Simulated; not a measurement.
**Au(111) slab, 3 layers: phonons and vibrational spectra**

Wanted: phonon frequencies of Au(111) slab, 3 layers and what follows from them.

Calculated with an electronic-structure code; DFT PBEsol, scalar-relativistic, plane waves, PAW; PAW set soft_1.

## Step 1: The starting structure

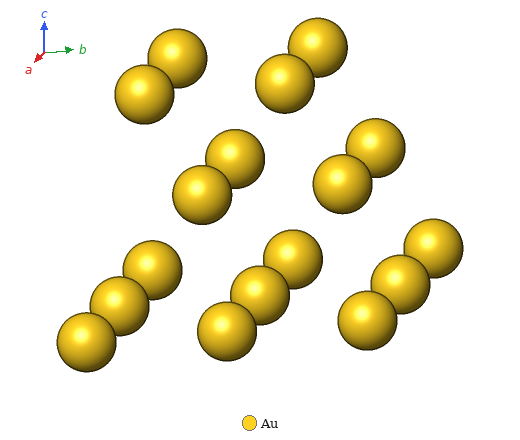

The cell as given, slightly off an axis (gold yellow). 2×2×1 cells are drawn. Some periodic images of atoms are drawn too.

The cell holds 3 atoms: 3 Au. Its edges and angles: a = 2.885 Å, b = 2.885 Å, c = 17.711 Å, α = 90.0°, β = 90.0°, γ = 120.0°. It derives from Au. Vacuum lies along c.

## Step 2: Relaxation

Harmonic phonons are second derivatives at a point where the forces vanish, and they are wanted at zero stress, so atoms and cell are relaxed first.

The program solves this slab on a cell height of its own, 33.2 Å, in place of the one typed.

The input, input.yaml:

```yaml
crystal:
  lattice:
    - [2.885, 0.0, 0.0]
    - [-1.4425, 2.49848, 0.0]
    - [0.0, 0.0, 17.71118]
  atoms:
    - { symbol: Au, position: [0.0, 0.0, 0.367] }
    - { symbol: Au, position: [0.333333, 0.666667, 0.5] }
    - { symbol: Au, position: [0.666667, 0.333333, 0.633] }
  periodic: [true, true, false]
kpoints:
  mp_grid: { grid: [18, 18, 1] }
hamiltonian:
  xc: pbesol
  pseudopotentials: { kind: paw, paw: { folder: soft_1 }, xc_functional: pbe }
scf:
  occupations: { method: gaussian, width: 0.1 }
output:
  forces: true
  stress: true
  eigenvalues: true
  write_density: true
  write_potential: true
  elf: true
  volumetric_format: npy
relax:
  adjacent_minimum: "off"
  f_tol: 0.005
  max_steps: 80
  cell: { stress_2d_tol: 0.02 }
```

The run is started by

```sh
$ dft run input.yaml --threads 4 --pin off --max-ram 16384MiB --backend cpu --events-out ev --progress --plain --runs-dir out
```

Numbers of over 12 decimals in the logs are rounded to 6 here.

Output:

```text
Warning: crystal.periodic: the lattice vector that does not repeat stood 0.000° off the slab's normal, 17.711 Å along it as the deck builds it. The run solves the slab on a vector along the normal, 33.222 Å long, with every atom where it was (on the deck's vector they left 13.00 Å outside them, and the widest stretch free of ions among them is 2.36 Å). A fractional position that the run reports is one of the run's ce [...]
Warning: the atoms were moved onto the symmetric positions of the space group found under crystal.symmetry.tolerance 1.0e-5 (fractional; no operation is sought that the atoms, as they stand in a round, miss by more than twice it, and no atom is moved by as much as it), and the run uses the moved positions. Before a round's move an operation carried an atom to 3.33e-6 Å from where it should land, the largest such dist [...]
crystal.periodic: the lattice vector that does not repeat stood 0.000° off the slab's normal, 17.711 Å along it as the deck builds it. The run solves the slab on a vector along the normal, 33.222 Å long, with every atom where it was (on the deck's vector they left 13.00 Å outside them, and the widest stretch free of ions among them is 2.36 Å). A fractional position that the run reports is one of the run's cell, which [...]
Engine: dft, aarch64-unknown-linux-gnu
Pseudopotentials: kind: paw
Pseudopotential: Au, paw, valence charge 19, recommended cutoff 420 eV (normal), soft_1/Au.paw
Functional definition: PBEsol
  exchange = pbesol_x
  correlation = pbesol_c
Crystal: 3 atoms, lattice volume = 239.470 Å³
Basis set: ecut = 420 eV, 4635 PW (Γ), exchange–correlation on 40×40×450 points (8 copies of the dense FFT grid, shifted against one another)
Bands: 35, of which v1, the nominal top of the filled ones, is band 29 counted from 1 (28 counted from 0)
Symmetry: 12 space group operations
Space group: P-3m1 (ITA 164), of the structure as read, at distance tolerance 6.2e-5 Å
k-points: 37 of 324
Non-local potential: Au, projectors of the file, l = 0: 3, l = 1: 2, l = 2: 2, l = 3: 1
PAW form: soft (Blöchl's): semilocal exchange-correlation on the pseudo side does not see the compensation charge
PAW frozen core: Au, regenerated for the run's functional, and the local potential with it (the file was generated under x = pbe(κ = 0.804, μ = 0.219515), c = pbe(β = 0.066725))
PAW one-centre angular grid: Au, 590 points (default); XC on 64 Gauss nodes
Initial density: superposition of atomic densities (neutral atoms: chi_scale 0, normalization atom)
Initial wavefunctions: pseudopotential atomic-orbital guess
Functional: x = pbesol(κ = 0.804, μ = 0.123457), c = pbesol(β = 0.046)
SCF iter   1: F=—  HF=-39026.519927 eV  |F-HF|=—  |Δ(HF+E_count)|=         —  Δρ=3.39e-2  dr2=3.22e0  ethr=3.10e-3  ⟨swp⟩=16.0  Hψ=10003  notcnv=0  defer=9
preconditioner: auto → LDOS  [metal: Δε(μ)=0.099 eV  Ē_g=8.562 eV  σ=0.100 eV  W_gap=0.49  n_scr=22 (ndim 8)  ℏωp=13.8 eV  f_vac=0.743  D(μ)=1.75/eV (n_scr^D=12)  β→1.0]
SCF iter   2: F=—  HF=-39026.248580 eV  |F-HF|=—  |Δ(HF+E_count)|=   2.71e-1  Δρ=3.11e-2  dr2=2.05e0  ethr=3.10e-3  ⟨swp⟩=3.6  Hψ=3599  notcnv=0  defer=53
SCF iter   3: F=—  HF=-39025.605589 eV  |F-HF|=—  |Δ(HF+E_count)|=   6.43e-1  Δρ=3.52e-3  dr2=4.08e-2  ethr=3.10e-3  ⟨swp⟩=3.0  Hψ=3228  notcnv=0  defer=57
SCF iter   4: F=—  HF=-39025.607000 eV  |F-HF|=—  |Δ(HF+E_count)|=   1.41e-3  Δρ=1.08e-3  dr2=6.75e-3  ethr=7.15e-5  ⟨swp⟩=3.2  Hψ=3131  notcnv=0  defer=55
SCF iter   5: F=—  HF=-39025.606072 eV  |F-HF|=—  |Δ(HF+E_count)|=   9.28e-4  Δρ=4.52e-4  dr2=3.28e-4  ethr=1.18e-5  ⟨swp⟩=3.5  Hψ=2632  notcnv=0  defer=55
SCF iter   6: F=—  HF=-39025.606136 eV  |F-HF|=—  |Δ(HF+E_count)|=   6.38e-5  Δρ=1.44e-4  dr2=5.27e-5  ethr=5.76e-7  ⟨swp⟩=3.4  Hψ=3111  notcnv=0  defer=55
SCF iter   7: F=—  HF=-39025.606101 eV  |F-HF|=—  |Δ(HF+E_count)|=   3.49e-5  Δρ=3.91e-5  dr2=4.76e-6  ethr=9.24e-8  ⟨swp⟩=3.1  Hψ=2834  notcnv=0  defer=55
SCF iter   8: F=—  HF=-39025.606100 eV  |F-HF|=—  |Δ(HF+E_count)|=   6.22e-7  Δρ=1.71e-5  dr2=7.74e-7  ethr=8.34e-9  ⟨swp⟩=4.1  Hψ=3276  notcnv=0  defer=55
iter 9 did not close the SCF: its close was put off until two iterations running show no level that it waits for move by more than its bar (scf_convergence_deferred on its scf_iter line)
SCF iter   9: F=-39025.606101 eV  HF=-39025.606101 eV  |F-HF|=2.25e-8  |Δ(HF+E_count)|=   6.36e-8  Δρ=5.66e-6  dr2=3.11e-8  ethr=1.75e-10  ⟨swp⟩=29.5  Hψ=17097  notcnv=0
iter 10 did not close the SCF: its close was put off until two iterations running show no level that it waits for move by more than its bar (scf_convergence_deferred on its scf_iter line)
SCF iter  10: F=-39025.606101 eV  HF=-39025.606101 eV  |F-HF|=4.62e-9  |Δ(HF+E_count)|=   2.93e-8  Δρ=6.78e-7  dr2=8.27e-10  ethr=5.46e-11  ⟨swp⟩=13.9  Hψ=11409  notcnv=0
SCF iter  11: F=-39025.606101 eV  HF=-39025.606101 eV  |F-HF|=1.46e-9  |Δ(HF+E_count)|=   3.59e-9  Δρ=9.40e-8  dr2=4.11e-11  ethr=1.45e-12  ⟨swp⟩=11.2  Hψ=10115  notcnv=0
SCF 1 converged in 11 iterations: F = -39025.606101 eV  dr2 = 4.11e-11
  greatest PAW one-centre occupation: 1.000 electrons in one spin orbital (limit 2), on the Au atom at site 2 (counted from 0), in its partial waves of l = 0
relax step   1: F+E_penalty+E_count = -39025.60610058 eV  Δ(F+E_penalty+E_count) = +0.000e0 eV  max|allowed force component| = 7.143e-2 eV/Å  Δτ_max = 0.0000 Å  P = -6.508 N/m  Ω = 239.470 Å³  fix = [c, alpha, beta]  reactions: c -0.000 N/m  (11 SCF iters, dr2 threshold 1.00e-7 eV, accepted)
Crystal: 3 atoms, lattice volume = 219.388 Å³
Basis set: ecut = 420 eV, 4269 PW (Γ), exchange–correlation on 40×40×450 points (8 copies of the dense FFT grid, shifted against one another)
Initial density: handed on by an earlier stage of this run
Initial wavefunctions: those handed on with the density
iter 1 solved again at ethr=7.97e-5 eV; its pass at ethr=3.10e-3 eV (dr2=4.55e-2 eV) is discarded
SCF iter   1: F=—  HF=-39025.733249 eV  |F-HF|=—  |Δ(HF+E_count)|=         —  Δρ=5.07e-3  dr2=4.54e-2  ethr=7.97e-5  ⟨swp⟩=3.2  Hψ=10787  notcnv=0
preconditioner: auto → LDOS  [insulator: Δε(μ)=0.096 eV  Ē_g=9.662 eV  σ=0.100 eV  W_gap=0.50  n_scr=22 (ndim 8)  ℏωp=14.4 eV  f_vac=0.737  D(μ)=1.05/eV (n_scr^D=8)  ε∞_Penn≈3.2  β→1.0]
SCF iter   2: F=—  HF=-39025.727866 eV  |F-HF|=—  |Δ(HF+E_count)|=   5.38e-3  Δρ=3.31e-3  dr2=2.93e-2  ethr=7.96e-5  ⟨swp⟩=3.2  Hψ=3005  notcnv=0
SCF iter   3: F=—  HF=-39025.719965 eV  |F-HF|=—  |Δ(HF+E_count)|=   7.90e-3  Δρ=7.61e-4  dr2=1.86e-3  ethr=5.13e-5  ⟨swp⟩=3.5  Hψ=3063  notcnv=0  defer=4
[...]
SCF iter   2: F=—  HF=-39025.801670 eV  |F-HF|=—  |Δ(HF+E_count)|=   2.09e-2  Δρ=4.94e-3  dr2=2.19e-1  ethr=1.79e-4  ⟨swp⟩=3.3  Hψ=3023  notcnv=0  defer=2
SCF iter   3: F=—  HF=-39025.761739 eV  |F-HF|=—  |Δ(HF+E_count)|=   3.99e-2  Δρ=9.28e-4  dr2=6.34e-3  ethr=1.79e-4  ⟨swp⟩=3.0  Hψ=2919  notcnv=0  defer=13
SCF iter   4: F=—  HF=-39025.761141 eV  |F-HF|=—  |Δ(HF+E_count)|=   5.97e-4  Δρ=3.17e-4  dr2=2.59e-4  ethr=1.11e-5  ⟨swp⟩=3.1  Hψ=2877  notcnv=0  defer=24
SCF iter   5: F=—  HF=-39025.761058 eV  |F-HF|=—  |Δ(HF+E_count)|=   8.36e-5  Δρ=6.40e-5  dr2=8.49e-6  ethr=4.54e-7  ⟨swp⟩=3.8  Hψ=3083  notcnv=0  defer=24
SCF iter   6: F=—  HF=-39025.761059 eV  |F-HF|=—  |Δ(HF+E_count)|=   1.15e-6  Δρ=2.09e-5  dr2=8.47e-7  ethr=1.49e-8  ⟨swp⟩=3.3  Hψ=2902  notcnv=0  defer=24
iter 7 did not close the SCF: its close was put off until two iterations running show no level that it waits for move by more than its bar (scf_convergence_deferred on its scf_iter line)
SCF iter   7: F=-39025.761059 eV  HF=-39025.761059 eV  |F-HF|=6.89e-8  |Δ(HF+E_count)|=   2.43e-7  Δρ=5.51e-6  dr2=3.57e-8  ethr=5.26e-10  ⟨swp⟩=27.6  Hψ=16753  notcnv=0
iter 8 did not close the SCF: its close was put off until two iterations running show no level that it waits for move by more than its bar (scf_convergence_deferred on its scf_iter line)
SCF iter   8: F=-39025.761059 eV  HF=-39025.761059 eV  |F-HF|=4.53e-9  |Δ(HF+E_count)|=   6.84e-8  Δρ=2.51e-6  dr2=1.06e-8  ethr=6.27e-11  ⟨swp⟩=15.1  Hψ=12201  notcnv=0
SCF iter   9: F=-39025.761059 eV  HF=-39025.761059 eV  |F-HF|=3.94e-9  |Δ(HF+E_count)|=   5.95e-9  Δρ=2.85e-7  dr2=2.47e-10  ethr=1.87e-11  ⟨swp⟩=13.5  Hψ=11556  notcnv=0
SCF 3 converged in 9 iterations: F = -39025.761059 eV  dr2 = 2.47e-10
relax step   3: F+E_penalty+E_count = -39025.76105926 eV  Δ(F+E_penalty+E_count) = -4.143e-2 eV  max|allowed force component| = 4.509e-2 eV/Å  Δτ_max = 0.1326 Å  P = +0.261 N/m  Ω = 219.936 Å³  energy of the carried Pulay correction = +1.276e-3 eV  fix = [c, alpha, beta]  reactions: c +0.000 N/m  (9 SCF iters, dr2 threshold 3.00e-7 eV, accepted)
[...]
relax step   4: F+E_penalty+E_count = -39025.76226927 eV  Δ(F+E_penalty+E_count) = -1.210e-3 eV  max|allowed force component| = 1.506e-2 eV/Å  Δτ_max = 0.0279 Å  P = -0.527 N/m  Ω = 221.587 Å³  energy of the carried Pulay correction = +1.164e-3 eV  fix = [c, alpha, beta]  reactions: c -0.000 N/m  (8 SCF iters, dr2 threshold 1.27e-7 eV, accepted)
[...]
relax step   5: F+E_penalty+E_count = -39025.76262310 eV  Δ(F+E_penalty+E_count) = -3.538e-4 eV  max|allowed force component| = 4.361e-4 eV/Å  Δτ_max = 0.0004 Å  P = +0.029 N/m  Ω = 220.939 Å³  energy of the carried Pulay correction = +1.208e-3 eV  fix = [c, alpha, beta]  reactions: c +0.000 N/m  (6 SCF iters, dr2 threshold 3.00e-7 eV, accepted)
[...]
relax step   6: F+E_penalty+E_count = -39025.76262143 eV  Δ(F+E_penalty+E_count) = +1.670e-6 eV  max|allowed force component| = 5.122e-5 eV/Å  Δτ_max = 0.0006 Å  P = +0.001 N/m  Ω = 220.987 Å³  energy of the carried Pulay correction = +1.204e-3 eV  fix = [c, alpha, beta]  reactions: c +0.000 N/m  (8 SCF iters, accepted)
Initial wavefunctions: pseudopotential atomic-orbital guess (no wavefunctions were taken with the density)
iter 1 solved again at ethr=3.47e-7 eV; its pass at ethr=3.10e-3 eV (dr2=1.98e-4 eV) is discarded
SCF iter   1: F=—  HF=-39025.761335 eV  |F-HF|=—  |Δ(HF+E_count)|=         —  Δρ=9.08e-5  dr2=2.77e-6  ethr=3.47e-7  ⟨swp⟩=6.1  Hψ=16253  notcnv=0
SCF iter   2: F=—  HF=-39025.761328 eV  |F-HF|=—  |Δ(HF+E_count)|=   7.67e-6  Δρ=2.19e-5  dr2=7.54e-7  ethr=4.86e-9  ⟨swp⟩=3.9  Hψ=3408  notcnv=0
SCF iter   3: F=—  HF=-39025.761327 eV  |F-HF|=—  |Δ(HF+E_count)|=   1.93e-7  Δρ=1.23e-5  dr2=3.41e-7  ethr=1.32e-9  ⟨swp⟩=3.1  Hψ=2981  notcnv=0
SCF iter   4: F=—  HF=-39025.761327 eV  |F-HF|=—  |Δ(HF+E_count)|=   7.11e-8  Δρ=3.93e-6  dr2=3.24e-8  ethr=5.98e-10  ⟨swp⟩=3.4  Hψ=2615  notcnv=0
SCF iter   5: F=—  HF=-39025.761327 eV  |F-HF|=—  |Δ(HF+E_count)|=   6.87e-9  Δρ=6.57e-7  dr2=1.88e-9  ethr=5.68e-11  ⟨swp⟩=3.5  Hψ=3068  notcnv=0
SCF iter   6: F=—  HF=-39025.761327 eV  |F-HF|=—  |Δ(HF+E_count)|=  4.66e-10  Δρ=1.33e-7  dr2=2.93e-11  ethr=3.31e-12  ⟨swp⟩=3.7  Hψ=3026  notcnv=0
SCF iter   7: F=-39025.761327 eV  HF=-39025.761327 eV  |F-HF|=3.13e-10  |Δ(HF+E_count)|=  1.46e-11  Δρ=4.10e-8  dr2=1.13e-12  ethr=1.00e-12  ⟨swp⟩=15.5  Hψ=11041  notcnv=0
SCF 7 converged in 7 iterations: F = -39025.761327 eV  dr2 = 1.13e-12
relax step   7: F+E_penalty+E_count = -39025.76132724 eV  Δ(F+E_penalty+E_count) = +1.294e-3 eV  max|allowed force component| = 1.373e-4 eV/Å  Δτ_max = 0.0000 Å  P = +0.004 N/m  Ω = 220.987 Å³  fix = [c, alpha, beta]  reactions: c +0.000 N/m  stress off target by 4.47e-3 N/m on what of the cell is left free  SCF on the basis re-selected at this cell (its energy is not comparable with the rows above)  (7 SCF iters)
basis re-selected at this cell: Δ(F+E_penalty+E_count) = +1.294e-3 eV, ΔP = +0.003 N/m vs the last step (what re-selecting the basis moved, of the pressure what is left beyond the Pulay correction that the steps carried, after the strain that the cell walked since its last selection, with what the two solves' SCF thresholds leave and, on support functions, any second-order correction that the steps lacked; it is no m [...]
SCF converged after 7 iterations
Free energy (F): -39025.761327 eV
Harris-Foulkes:  -39025.761327 eV  (|F-HF|=3.13e-10)
Internal energy: -39025.757283 eV  (E = F + TS)
E sigma→0 (E₀):  -39025.759305 eV
Entropy (-TS):   -0.004044 eV (-1.348 meV/atom)
Fermi energy:    -5.351882 eV
--- Per-component energies (eV) ---
  E_band       = -2090.599301
  E_kinetic    = 1733.801960
  E_local      = -264709.782486  (includes V_loc(G=0)·N_el)
  E_nonlocal   = 304.284957
  E_hartree    = 131279.071379
  E_xc         = -641.146247
  E_vxc        = -781.524970  (∫ρ·V_xc dr)
  E_paw        = -28771.460215  (= ΣΔE_a)
  E_vpaw       = -1195.526091  (= ΣTr[D̂ρ^β])
  E_aug_tail   = 0.004664  (compensation charges beyond the density's cutoff)
  E_ewald      = 121778.540123
  E_core_change = 0.928581  (= ΣΔE_core)
  E_smearing   = -0.004044  (= −TS)
  E_closure    = 0.000000  (closes the sum)
  Σ components = -39025.761327   (vs F -39025.761327, Δ=0.00e0)
--- Forces (eV/Å), atoms counted from 1 ---
  atom   1  Au     0.00000000     0.00000000    -0.00013726
  atom   2  Au     0.00000000     0.00000000     0.00000000
  atom   3  Au     0.00000000    -0.00000000     0.00013726
  max |Σ_I F_I| component: 6.94e-18 eV/Å
--- 2D stress c σ (N/m, compression-positive) ---
        0.004468      -0.000000       0.000000
       -0.000000       0.004468       0.000000
        0.000000       0.000000       0.000000
  P = ½ c Tr σ = 0.0045 N/m
--- Band table (eV; the first three rows and the last of 37) ---
  k-point 0: bands = [... 25 lower, -7.6224, -7.6224, -7.3453, -7.3453, -7.3119, -5.5524, -0.8522 (-0.8530°), -0.1146 (-0.1515°), ... 2 higher]
  k-point 1: bands = [... 25 lower, -7.9030, -7.6343, -7.5685, -7.3483, -7.0186, -5.2140, -0.7903 (-0.7911°), -0.0323 (-0.0695°), ... 2 higher]
  k-point 2: bands = [... 25 lower, -8.2191, -7.8622, -7.6715, -7.3581, -6.6308, -4.4771, -0.6032 (-0.6038°), 0.2145 (0.1765°), ... 2 higher]
  k-point 36: bands = [... 25 lower, -7.7074, -7.6021, -1.6643, -1.4126, -1.4126, 0.5943, 0.6562, 0.6562, ... 2 higher]
  ° read free of the cell's end (the report's vacuum.weakly_bound_levels)
--- Relaxed structure (6 steps of the walk, 6 accepted, 1 SCFs on fresh bases) ---
  F+E_penalty+E_count = -39025.76132724 eV   max|allowed force component| = 1.373e-4 eV/Å   (the final SCF, on the basis selected at the relaxed cell)
  cell:  # Å, volume = 220.9868 Å³
    - [2.771422, 0, 0]
    - [-1.385711, 2.400122, 0]
    - [0, 0, 33.22234776]
  atoms:
    - { symbol: Au, position: [-2.356016968315246e-18, 0, 0.190123] }
    - { symbol: Au, position: [0.333333, 0.666667, 0.266555] }
    - { symbol: Au, position: [0.666667, 0.333333, 0.342987] }
```

It took 46 s on 4 threads of Arm Neoverse V2, shared host; peak memory 0.66 GiB; 3 min of CPU time.

Step by step:

| step | energy less that of the first step (eV) | largest force component (eV/Å) | volume (Å³) |
| --- | --- | --- | --- |
| 1 | 0.0000 | 0.0714 | 239.47 |
| 2 | -0.1135 | 0.3819 | 219.39 |
| 3 | -0.1550 | 0.0451 | 219.94 |
| 4 | -0.1562 | 0.0151 | 221.59 |
| 5 | -0.1565 | 0.0004 | 220.94 |
| 6 | -0.1565 | 0.0001 | 220.99 |
| 7* | -0.1552 | 0.0001 | 220.99 |

Relaxation steps marked * repeat the geometry before them on a plane-wave basis chosen anew for their cell, so energy and pressure can jump there.

The run keeps the 12 symmetry operations that it works with, so distortions that break them were not tested.

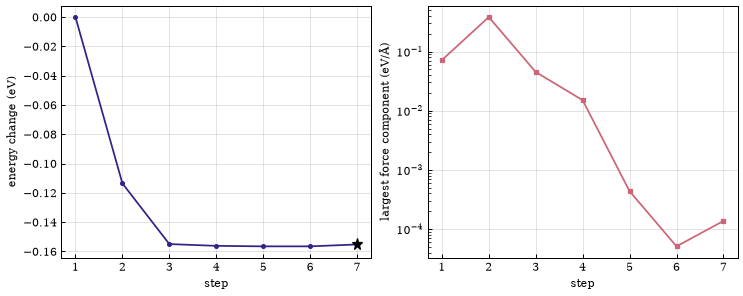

Energy and largest force along the relaxation. Stars mark steps on a basis chosen anew.

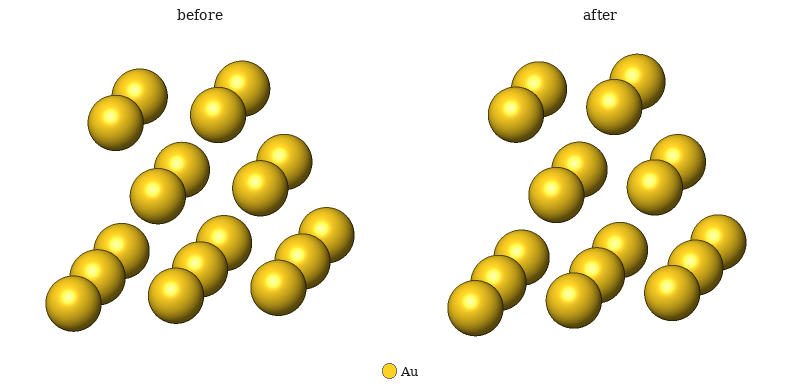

The structure before and after the relaxation, drawn at the same scale.

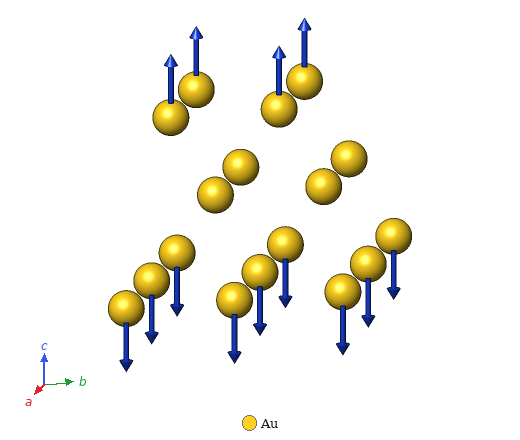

Displacements in the relaxation, exaggerated, measured against the changing cell; the longest in the cell stands for 0.18 Å. 2×2×1 cells are drawn. Some periodic images of atoms are drawn too.

| cell as run | before | after | change |
| --- | --- | --- | --- |
| a (Å) | 2.885 | 2.771 | -3.9 % |
| b (Å) | 2.885 | 2.771 | -3.9 % |

The atoms that moved most (Å, along periodic axes as changes of fractional coordinates times the final cell, across vacuum about the mean position):

```csv
atom,dx,dy,dz,length
Au3,0.000,0.000,0.184,0.184
Au1,0.000,0.000,-0.184,0.184
```

Final coordinates:

```
Au
1.0
     2.77142    0.00000    0.00000
    -1.38571    2.40012    0.00000
     0.00000    0.00000   33.22235
Au
3
Direct
  0.00000 0.00000 0.19012
  0.33333 0.66667 0.26656
  0.66667 0.33333 0.34299
```

This step gave:

* gap on the k-mesh: 0 eV
* area per atom: 2.217 Å²

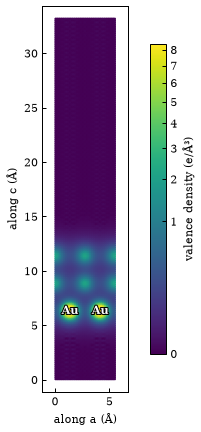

Valence density in the ac plane at fractional y = 0.000, with atoms of Au within 0.2 Å of it. It is the smooth field of the valence electrons, not physical close to the nuclei. The map starts off the cell's origin, so that atoms lie inside it. The colour scale is stretched toward low values.

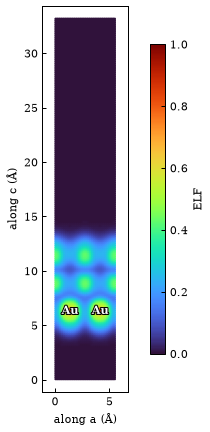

ELF in the ac plane at fractional y = 0.000, with atoms of Au within 0.2 Å of it. It is the smooth field of the valence electrons, not physical close to the nuclei. The map starts off the cell's origin, so that atoms lie inside it.

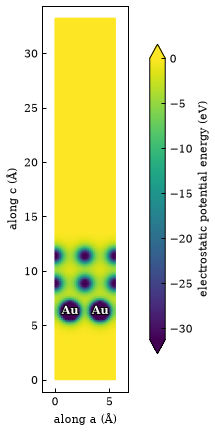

Electrostatic potential energy in the ac plane at fractional y = 0.000, with atoms of Au within 0.2 Å of it. With pseudopotentials it is smooth inside the atoms' cores, unlike the true potential. The map starts off the cell's origin, so that atoms lie inside it.

The cell shrank by 3.9 % in its periodic edges. From the first step to the last the energy fell by 0.155 eV, across changes of basis, and the largest move was 0.18 Å (Au3 and 1 other atom alike).

(Continued in part 2 of 2.)

[Logs are printed without paths, hosts, clocks, repeated set-up lines and the standing remarks that a program may print on its own settings, such as how far it seeks lower states.]

[Hosts, paths, dates, database ids (printed as entryN), source tags and the programs' standing remarks are cut or masked in the printed files.]
